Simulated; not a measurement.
**SnCl4: geometry relaxation**

- system: SnCl4 (P4/mmm, 5 atoms in the cell)
- method: DFT PBE, scalar-relativistic, plane waves, PAW

The structure was made by a generator, so it may or may not be a known phase. The run did not end well.

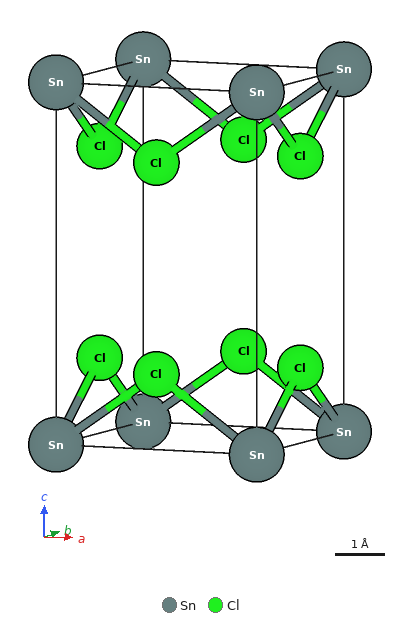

The input geometry (ball-and-stick view of the cell of the calculation, seen slightly off an axis).

### Input file
```yaml
crystal:
  lattice:
    - [4.5320551647, 0.0, 0.0]
    - [0.0, 4.5320551647, 0.0]
    - [0.0, 0.0, 7.5537402366]
  atoms:
    - { symbol: Sn, position: [0.0, 0.0, 0.0] }
    - { symbol: Cl, position: [0.5, 0.0, 0.2077617527] }
    - { symbol: Cl, position: [0.0, 0.5, 0.7922382473] }
    - { symbol: Cl, position: [0.5, 0.0, 0.7922382473] }
    - { symbol: Cl, position: [0.0, 0.5, 0.2077617527] }
basis:
  ecutwfc: 420
kpoints:
  mp_grid: { grid: [8, 8, 6] }
hamiltonian:
  xc: pbe
scf:
  occupations: { method: gaussian, width: 0.1 }
output:
  forces: true
  stress: true
  eigenvalues: true
relax:
  adjacent_minimum: "off"
  f_tol: 0.01
  max_steps: 30
  cell: { stress_tol: 0.1, fix: [volume] }
```

Command:
```bash
dft run input.yaml --threads 1 --pin off --max-ram 2048MiB --backend cpu --events-out ev --progress --plain --runs-dir out
```

### The program's output
```
Engine: dft, x86_64-unknown-linux-gnu
Pseudopotentials: kind: paw
Pseudopotential: Sn, paw, valence charge 14, recommended cutoff 420 eV (normal), Sn.paw
Pseudopotential: Cl, paw, valence charge 7, recommended cutoff 420 eV (normal), Cl.paw
Functional definition: PBE
  parameter kappa = 0.804
  parameter beta = 0.06672455060314922
  exchange = pbe_x(kappa = kappa, mu = beta*pi^2/3)
  correlation = pbe_c(beta = beta)
Crystal: 5 atoms, lattice volume = 155.150 Å³
Basis set: ecut = 420 eV, 3033 PW (Γ), exchange–correlation on 64×64×108 points (8 copies of the dense FFT grid, shifted against one another)
Bands: 26, of which v1, the nominal top of the filled ones, is band 21 counted from 1 (20 counted from 0)
Symmetry: 16 space group operations
Space group: P4/mmm (ITA 123), of the structure as read, at distance tolerance 5.4e-5 Å
k-points: 60 of 384
Non-local potential: Sn, projectors of the file, l = 0: 2, l = 1: 2, l = 2: 2, l = 3: 2
Non-local potential: Cl, projectors of the file, l = 0: 2, l = 1: 2, l = 2: 2
PAW form: soft (Blöchl's): semilocal exchange-correlation on the pseudo side does not see the compensation charge
PAW one-centre angular grid: Sn, 590 points (default); XC on 64 Gauss nodes
PAW one-centre angular grid: Cl, 110 points (default); XC on 64 Gauss nodes
Initial density: superposition of atomic densities (neutral atoms: chi_scale 0, normalization atom), corrected by the library's trained network
Initial wavefunctions: pseudopotential atomic-orbital guess
Functional: x = pbe(κ = 0.804, μ = 0.2195149727645171), c = pbe(β = 0.06672455060314922)
SCF iter   1: F=—  HF=-10344.480882 eV  |F-HF|=—  |Δ(HF+E_count)|=         —  Δρ=3.32e-3  dr2=1.44e-2  ethr=1.77e-3  ⟨swp⟩=7.8  Hψ=8282  notcnv=0
preconditioner: auto → LDOS  [insulator: Δε(μ)=0.151 eV  Ē_g=13.713 eV  σ=0.100 eV  W_gap=0.66  n_scr=36 (ndim 8)  ℏωp=19.3 eV  f_vac=0.230  D(μ)=1.17/eV (n_scr^D=2)  ε∞_Penn≈3.0  β→1.0]
SCF iter   2: F=—  HF=-10344.480557 eV  |F-HF|=—  |Δ(HF+E_count)|=   3.25e-4  Δρ=1.90e-3  dr2=1.16e-2  ethr=3.44e-5  ⟨swp⟩=2.1  Hψ=3577  notcnv=0  defer=22
SCF iter   3: F=—  HF=-10344.476950 eV  |F-HF|=—  |Δ(HF+E_count)|=   3.61e-3  Δρ=5.17e-4  dr2=1.22e-3  ethr=2.77e-5  ⟨swp⟩=2.2  Hψ=2741  notcnv=0  defer=22
SCF iter   4: F=—  HF=-10344.476628 eV  |F-HF|=—  |Δ(HF+E_count)|=   3.21e-4  Δρ=1.25e-4  dr2=4.75e-5  ethr=2.90e-6  ⟨swp⟩=2.0  Hψ=2195  notcnv=0  defer=22
SCF iter   5: F=—  HF=-10344.476580 eV  |F-HF|=—  |Δ(HF+E_count)|=   4.82e-5  Δρ=2.66e-5  dr2=7.29e-7  ethr=1.13e-7  ⟨swp⟩=2.4  Hψ=2626  notcnv=0  defer=22
SCF iter   6: F=-10344.476581 eV  HF=-10344.476581 eV  |F-HF|=5.94e-8  |Δ(HF+E_count)|=   1.32e-6  Δρ=4.86e-6  dr2=2.09e-8  ethr=2.38e-10  ⟨swp⟩=8.2  Hψ=7724  notcnv=0
SCF 1 converged in 6 iterations: F = -10344.476581 eV  dr2 = 2.09e-8
  greatest PAW one-centre occupation: 0.993 electrons in one spin orbital (limit 2), on the Sn atom at site 0 (counted from 0), in its partial waves of l = 2
relax step   1: F+E_penalty+E_count = -10344.47658145 eV  Δ(F+E_penalty+E_count) = +0.000e0 eV  max|allowed force component| = 1.237e-1 eV/Å  Δτ_max = 0.0000 Å  P = -0.983 GPa  Ω = 155.150 Å³  fix = [volume]  reactions: volume -0.983 GPa  (6 SCF iters, dr2 threshold 1.00e-7 eV, accepted)
Initial density: handed on by an earlier stage of this run
Initial wavefunctions: those handed on with the density
iter 1 solved again at ethr=8.66e-6 eV; its pass at ethr=3.10e-3 eV (dr2=3.64e-3 eV) is discarded
SCF iter   1: F=—  HF=-10344.485648 eV  |F-HF|=—  |Δ(HF+E_count)|=         —  Δρ=2.04e-3  dr2=3.57e-3  ethr=8.66e-6  ⟨swp⟩=2.1  Hψ=9420  notcnv=0
preconditioner: auto → LDOS  [insulator: Δε(μ)=0.142 eV  Ē_g=13.841 eV  σ=0.100 eV  W_gap=0.59  n_scr=36 (ndim 8)  ℏωp=19.3 eV  f_vac=0.243  D(μ)=1.03/eV (n_scr^D=2)  ε∞_Penn≈2.9  β→1.0]
SCF iter   2: F=—  HF=-10344.485776 eV  |F-HF|=—  |Δ(HF+E_count)|=   1.28e-4  Δρ=8.79e-4  dr2=2.97e-3  ethr=8.50e-6  ⟨swp⟩=2.0  Hψ=2524  notcnv=0
SCF iter   3: F=—  HF=-10344.485120 eV  |F-HF|=—  |Δ(HF+E_count)|=   6.56e-4  Δρ=3.88e-4  dr2=7.74e-4  ethr=7.06e-6  ⟨swp⟩=2.0  Hψ=2264  notcnv=0
SCF iter   4: F=—  HF=-10344.484925 eV  |F-HF|=—  |Δ(HF+E_count)|=   1.95e-4  Δρ=9.39e-5  dr2=3.70e-5  ethr=1.84e-6  ⟨swp⟩=2.0  Hψ=2141  notcnv=0
SCF iter   5: F=—  HF=-10344.484871 eV  |F-HF|=—  |Δ(HF+E_count)|=   5.40e-5  Δρ=1.84e-5  dr2=1.11e-6  ethr=8.80e-8  ⟨swp⟩=2.0  Hψ=2255  notcnv=0
SCF iter   6: F=-10344.484870 eV  HF=-10344.484870 eV  |F-HF|=8.15e-10  |Δ(HF+E_count)|=   2.72e-7  Δρ=3.21e-6  dr2=1.11e-8  ethr=1.19e-9  ⟨swp⟩=6.9  Hψ=7081  notcnv=0
SCF 2 converged in 6 iterations: F = -10344.484870 eV  dr2 = 1.11e-8
relax step   2: F+E_penalty+E_count = -10344.48487049 eV  Δ(F+E_penalty+E_count) = -8.289e-3 eV  max|allowed force component| = 1.181e-1 eV/Å  Δτ_max = 0.0470 Å  P = -0.065 GPa  Ω = 155.150 Å³  energy of the carried Pulay correction = +5.228e-18 eV  fix = [volume]  reactions: volume -0.065 GPa  (6 SCF iters, dr2 threshold 5.00e-7 eV, accepted)
iter 1 solved again at ethr=1.31e-6 eV; its pass at ethr=3.10e-3 eV (dr2=5.52e-4 eV) is discarded
SCF iter   1: F=—  HF=-10344.490501 eV  |F-HF|=—  |Δ(HF+E_count)|=         —  Δρ=5.56e-4  dr2=5.57e-4  ethr=1.31e-6  ⟨swp⟩=2.0  Hψ=9294  notcnv=0
preconditioner: auto → LDOS  [insulator: Δε(μ)=0.137 eV  Ē_g=13.835 eV  σ=0.100 eV  W_gap=0.62  n_scr=36 (ndim 8)  ℏωp=19.3 eV  f_vac=0.242  D(μ)=1.14/eV (n_scr^D=2)  ε∞_Penn≈3.0  β→1.0]
SCF iter   2: F=—  HF=-10344.490631 eV  |F-HF|=—  |Δ(HF+E_count)|=   1.30e-4  Δρ=4.45e-4  dr2=1.05e-3  ethr=1.31e-6  ⟨swp⟩=2.0  Hψ=2534  notcnv=0
SCF iter   3: F=—  HF=-10344.490342 eV  |F-HF|=—  |Δ(HF+E_count)|=   2.89e-4  Δρ=4.86e-5  dr2=2.68e-6  ethr=1.31e-6  ⟨swp⟩=2.0  Hψ=2264  notcnv=0
SCF iter   4: F=—  HF=-10344.490298 eV  |F-HF|=—  |Δ(HF+E_count)|=   4.32e-5  Δρ=1.48e-5  dr2=1.51e-7  ethr=1.19e-9  ⟨swp⟩=7.2  Hψ=7561  notcnv=0
SCF iter   5: F=-10344.490299 eV  HF=-10344.490299 eV  |F-HF|=6.23e-9  |Δ(HF+E_count)|=   1.26e-7  Δρ=2.92e-6  dr2=1.42e-8  ethr=3.61e-10  ⟨swp⟩=2.5  Hψ=5342  notcnv=0
SCF 3 converged in 5 iterations: F = -10344.490299 eV  dr2 = 1.42e-8
relax step   3: F+E_penalty+E_count = -10344.49029853 eV  Δ(F+E_penalty+E_count) = -5.428e-3 eV  max|allowed force component| = 5.918e-3 eV/Å  Δτ_max = 0.0054 Å  P = -0.114 GPa  Ω = 155.150 Å³  energy of the carried Pulay correction = +1.568e-17 eV  fix = [volume]  reactions: volume -0.114 GPa  (5 SCF iters, dr2 threshold 5.00e-7 eV, accepted)
iter 1 solved again at ethr=7.35e-8 eV; its pass at ethr=3.10e-3 eV (dr2=3.09e-5 eV) is discarded
SCF iter   1: F=—  HF=-10344.490528 eV  |F-HF|=—  |Δ(HF+E_count)|=         —  Δρ=1.02e-4  dr2=9.46e-6  ethr=7.35e-8  ⟨swp⟩=3.0  Hψ=9033  notcnv=0
preconditioner: auto → LDOS  [insulator: Δε(μ)=0.134 eV  Ē_g=13.838 eV  σ=0.100 eV  W_gap=0.62  n_scr=36 (ndim 8)  ℏωp=19.3 eV  f_vac=0.244  D(μ)=1.17/eV (n_scr^D=2)  ε∞_Penn≈2.9  β→1.0]
SCF iter   2: F=—  HF=-10344.490485 eV  |F-HF|=—  |Δ(HF+E_count)|=   4.22e-5  Δρ=3.88e-5  dr2=1.04e-5  ethr=2.25e-8  ⟨swp⟩=2.0  Hψ=2286  notcnv=0
SCF iter   3: F=—  HF=-10344.490484 eV  |F-HF|=—  |Δ(HF+E_count)|=   1.89e-6  Δρ=2.66e-5  dr2=3.29e-6  ethr=2.25e-8  ⟨swp⟩=2.0  Hψ=2270  notcnv=0
SCF iter   4: F=—  HF=-10344.490483 eV  |F-HF|=—  |Δ(HF+E_count)|=   7.93e-7  Δρ=6.80e-6  dr2=2.95e-7  ethr=7.83e-9  ⟨swp⟩=2.0  Hψ=2119  notcnv=0
SCF iter   5: F=-10344.490483 eV  HF=-10344.490483 eV  |F-HF|=6.46e-9  |Δ(HF+E_count)|=   7.77e-8  Δρ=1.20e-6  dr2=7.35e-9  ethr=8.74e-11  ⟨swp⟩=3.6  Hψ=6189  notcnv=0
SCF 4 converged in 5 iterations: F = -10344.490483 eV  dr2 = 7.35e-9
relax step   4: F+E_penalty+E_count = -10344.49048265 eV  Δ(F+E_penalty+E_count) = -1.841e-4 eV  max|allowed force component| = 1.705e-3 eV/Å  Δτ_max = 0.0018 Å  P = -0.063 GPa  Ω = 155.150 Å³  fix = [volume]  reactions: volume -0.063 GPa  (5 SCF iters, dr2 threshold 3.67e-8 eV, accepted)
Initial wavefunctions: pseudopotential atomic-orbital guess (no wavefunctions were taken with the density)
iter 1 solved again at ethr=1.08e-7 eV; its pass at ethr=3.10e-3 eV (dr2=4.52e-5 eV) is discarded
SCF iter   1: F=—  HF=-10344.490548 eV  |F-HF|=—  |Δ(HF+E_count)|=         —  Δρ=1.39e-5  dr2=3.79e-8  ethr=1.08e-7  ⟨swp⟩=3.5  Hψ=13143  notcnv=0
SCF iter   2: F=—  HF=-10344.490506 eV  |F-HF|=—  |Δ(HF+E_count)|=   4.23e-5  Δρ=2.11e-6  dr2=2.00e-8  ethr=9.03e-11  ⟨swp⟩=3.0  Hψ=3308  notcnv=0
```

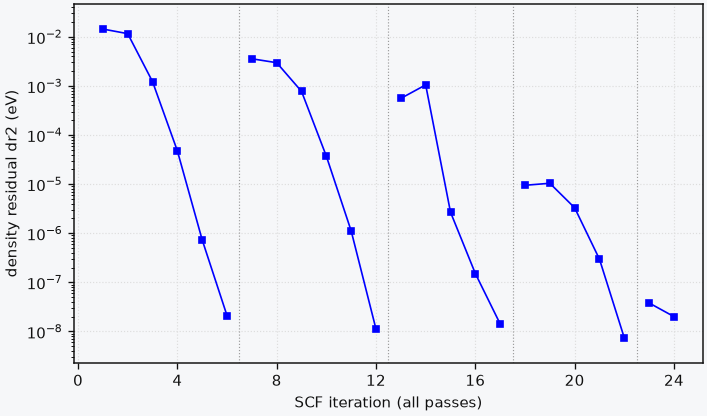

Convergence of the self-consistent field: density residual dr2 against the SCF iteration. Dotted lines part the SCF passes that the log prints in full.

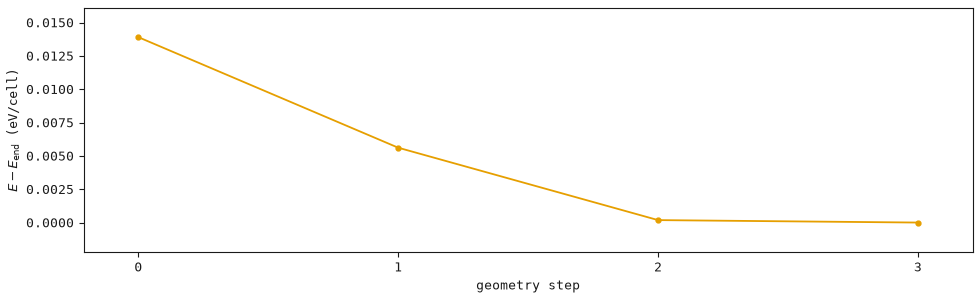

Progress of the relaxation, step by step (the first geometry is step 0 here and step 1 in the log).

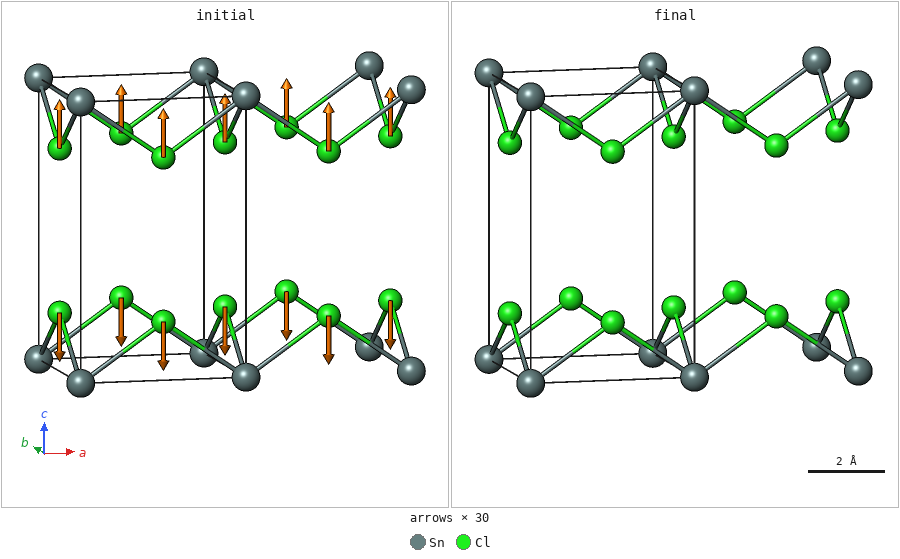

Before (left) and after (right) the relaxation, at one scale (ball-and-stick view of the cell of the calculation, repeated 2 × 1 × 1, seen slightly off an axis). The orange arrows give the displacements (without the part carried along by the change of the cell), magnified 30 times. The run was cut off at its time limit before the relaxation converged, so the last structure is only a point on the way. Over 3 geometry steps the energy falls by 13.9 meV per cell of the calculation. The largest force component goes from 0.12 to 0.0017 eV/Å. Pressure: −0.98 GPa at the start and −0.06 GPa at the end. The largest moves relative to the cell, 0.044 Å, are those of Cl2, Cl3, Cl4 and Cl5. Sn stays in place. The drawn cell changes at constant volume: a = b 4.532 → 4.490 Å (−0.9 %), c 7.554 → 7.694 Å (+1.9 %). Among the contacts that change: Sn1–Cl2 2.756 → 2.731 Å. The space group stays P4/mmm (No. 123). (Atoms are counted from 1 in the order of the input.)

```
Step cancelled. What follows is not a result of the run: it is the report of the last solve that finished, which converged after 5 SCF iterations.
Free energy (F): -10344.490483 eV
Harris-Foulkes:  -10344.490483 eV  (|F-HF|=6.46e-9)
Internal energy: -10344.484644 eV  (E = F + TS)
E sigma→0 (E₀):  -10344.487563 eV
Entropy (-TS):   -0.005839 eV (-1.168 meV/atom)
Fermi energy:    1.564412 eV
--- Per-component energies (eV) ---
  E_band       = -320.746689
  E_kinetic    = 826.811326
  E_local      = -3394.787989  (includes V_loc(G=0)·N_el)
  E_nonlocal   = 83.322332
  E_hartree    = 1545.683097
  E_xc         = -806.448554
  E_vxc        = -578.391726  (∫ρ·V_xc dr)
  E_paw        = -6777.340523  (= ΣΔE_a)
  E_vpaw       = -349.064133  (= ΣTr[D̂ρ^β])
  E_aug_tail   = 0.000365  (compensation charges beyond the density's cutoff)
  E_ewald      = -1821.724697
  E_smearing   = -0.005839  (= −TS)
  E_closure    = -0.000000  (closes the sum)
  Σ components = -10344.490483   (vs F -10344.490483, Δ=0.00e0)
--- Forces (eV/Å), atoms counted from 1 ---
  atom   1  Sn     0.00000000    -0.00000000     0.00000000
  atom   2  Cl     0.00000000     0.00000000    -0.00170474
  atom   3  Cl     0.00000000     0.00000000     0.00170474
  atom   4  Cl     0.00000000     0.00000000     0.00170474
  atom   5  Cl     0.00000000     0.00000000    -0.00170474
  max |Σ_I F_I| component: 1.39e-17 eV/Å
--- Stress (GPa, compression-positive) ---
       -0.088601       0.000000       0.000000
        0.000000      -0.088601       0.000000
        0.000000       0.000000      -0.060085
  P = ⅓ Tr σ = -0.0791 GPa (-0.791 kbar)
--- Band table (eV; the first three rows and the last of 60) ---
  k-point 0: bands = ["-20.0334", "-20.0177", "-20.0177", "-20.0110", "-19.9884", "-13.4354", "-12.7400", "-11.8846", "-11.5811", "-4.3605", "-2.5691", "-2.5691", "-1.3379", "-1.3379", "-0.6630", "-0.1090", "0.6547", "0.7549", "0.7549", "1.0095", "1.1620", "1.1620", "4.5387", "6.3299", "6.3299", "7.8072"]
  k-point 1: bands = ["-20.0334", "-20.0177", "-20.0177", "-20.0110", "-19.9884", "-13.4338", "-12.7423", "-11.8834", "-11.5826", "-4.3493", "-2.5672", "-2.5672", "-1.3414", "-1.3414", "-0.6466", "-0.1706", "0.6971", "0.7565", "0.7565", "0.9843", "1.1604", "1.1604", "4.5163", "6.3466", "6.3466", "7.9513"]
  k-point 2: bands = ["-20.0334", "-20.0177", "-20.0177", "-20.0110", "-19.9884", "-13.4305", "-12.7470", "-11.8808", "-11.5855", "-4.3264", "-2.5634", "-2.5634", "-1.3485", "-1.3485", "-0.6123", "-0.2793", "0.7599", "0.7599", "0.7673", "0.9327", "1.1571", "1.1571", "4.4736", "6.3805", "6.3805", "8.3250"]
  k-point 59: bands = ["-20.0341", "-20.0341", "-20.0063", "-20.0005", "-19.9926", "-12.5855", "-12.5855", "-12.0479", "-12.0479", "-6.3199", "-3.3834", "-1.8953", "-1.7434", "-1.7434", "-1.4003", "0.4896", "0.4896", "0.7382", "0.9196", "1.6074", "1.8272", "1.8749", "6.8832", "6.8832", "7.9592", "8.7972"]
End of that report.
Error: SIGTERM received: cancelled by the caller after 2 completed SCF iterations
```

### Trajectory as extended XYZ (Å, eV, eV/Å), 4 frames, from step=1 to step=4
```
5
Lattice="4.5321 0.0000 0.0000 0.0000 4.5321 0.0000 0.0000 0.0000 7.5537" Properties=species:S:1:pos:R:3:forces:R:3 step=1 energy=-10344.47658 pressure_GPa=-0.98
Sn    0.0000    0.0000    0.0000    0.0000   0.0000   0.0000
Cl    2.2660    0.0000    1.5694    0.0000   0.0000  -0.1237
Cl    0.0000    2.2660    5.9844    0.0000   0.0000   0.1237
Cl    2.2660    0.0000    5.9844    0.0000   0.0000   0.1237
Cl    0.0000    2.2660    1.5694    0.0000   0.0000  -0.1237
5
Lattice="4.5088 0.0000 0.0000 0.0000 4.5088 0.0000 0.0000 0.0000 7.6317" Properties=species:S:1:pos:R:3:forces:R:3 step=2 energy=-10344.48487 pressure_GPa=-0.07
Sn    0.0000    0.0000    0.0000    0.0000   0.0000   0.0000
Cl    2.2544    0.0000    1.5381    0.0000   0.0000   0.1181
Cl    0.0000    2.2544    6.0937    0.0000   0.0000  -0.1181
Cl    2.2544    0.0000    6.0937    0.0000   0.0000  -0.1181
Cl    0.0000    2.2544    1.5381    0.0000   0.0000   0.1181
5
Lattice="4.4949 0.0000 0.0000 0.0000 4.4949 0.0000 0.0000 0.0000 7.6791" Properties=species:S:1:pos:R:3:forces:R:3 step=3 energy=-10344.49030 pressure_GPa=-0.11
Sn    0.0000    0.0000    0.0000    0.0000   0.0000   0.0000
Cl    2.2475    0.0000    1.5531    0.0000   0.0000   0.0059
Cl    0.0000    2.2475    6.1260    0.0000   0.0000  -0.0059
Cl    2.2475    0.0000    6.1260    0.0000   0.0000  -0.0059
Cl    0.0000    2.2475    1.5531    0.0000   0.0000   0.0059
5
Lattice="4.4905 0.0000 0.0000 0.0000 4.4905 0.0000 0.0000 0.0000 7.6942" Properties=species:S:1:pos:R:3:forces:R:3 step=4 energy=-10344.49048 pressure_GPa=-0.06
Sn    0.0000    0.0000    0.0000    0.0000   0.0000   0.0000
Cl    2.2452    0.0000    1.5543    0.0000   0.0000  -0.0017
Cl    0.0000    2.2452    6.1399    0.0000   0.0000   0.0017
Cl    2.2452    0.0000    6.1399    0.0000   0.0000   0.0017
Cl    0.0000    2.2452    1.5543    0.0000   0.0000  -0.0017
```

### Outcome

```json
{"quantity": "outcome", "value": "stopped at the time limit"}
{"quantity": "space group (tolerance 0.01 Å)", "value": "P4/mmm (123)"}
{"quantity": "final cell", "value": "a = 4.490 Å, b = 4.490 Å, c = 7.694 Å, α = 90.00°, β = 90.00°, γ = 90.00°"}
{"quantity": "hardware", "value": "1 thread of Intel Xeon (Sapphire Rapids), 64 GiB of memory available, shared host"}
{"quantity": "wall time", "value": "42 s"}
{"quantity": "peak memory", "value": "0.57 GiB"}
```

### What went wrong

The run was cut off by its time limit, so the output is incomplete.
